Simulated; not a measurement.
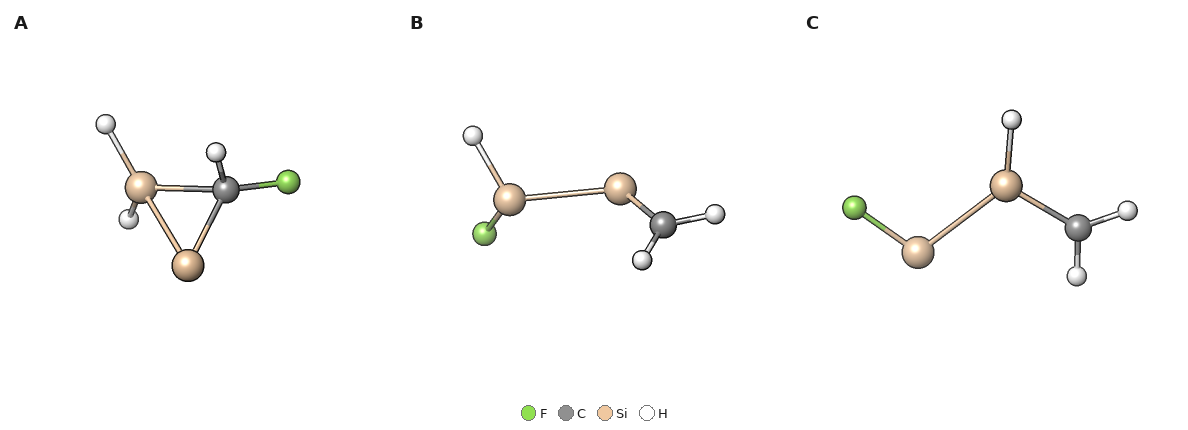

3 stationary structures of one formula. Geometries: PBE0-D4/def2-TZVP. Electronic energies: B3LYP-D4/def2-TZVPP, without zero-point energy. No frequency run is at hand to confirm each as a minimum. Each is one conformer, not always the lowest.

> Which structure is the most stable?

C is lowest (Cs); B lies 35.7 kJ/mol above it (C1), A lies 197.7 kJ/mol above it (C1).

Cost: 3 timed runs behind this (B3LYP-D4/def2-TZVPP) took 1.6 to 2.8 s of wall time each, on 2 threads of Arm Neoverse V1 or Intel Xeon Platinum 8488C. Shared hosts; development build.
